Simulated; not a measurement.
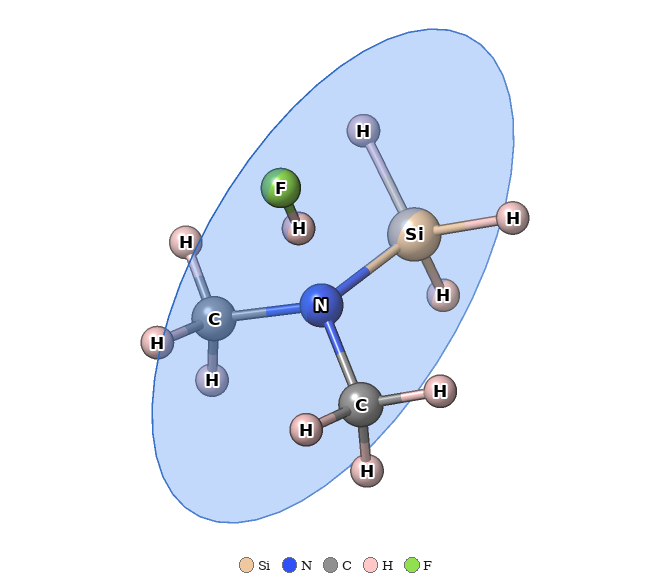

All proper rotation axes (lines) and mirror planes (discs) of the structure are drawn in. Distant atoms are faded towards the background colour. The computed structure is the end point of a PBE0-D4/def2-TZVP optimisation.

### Name the symmetry elements and the point group.

It has 1 mirror plane. Point group Cs. The group has 2 operations. The geometry is achiral, and symmetry allows a dipole moment.

Run time: the PBE0-D4/def2-TZVP run behind this (15 atoms in its input) took 39 s of wall time on 8 threads of AMD EPYC 7B13. The host was shared, and the program was a development build.
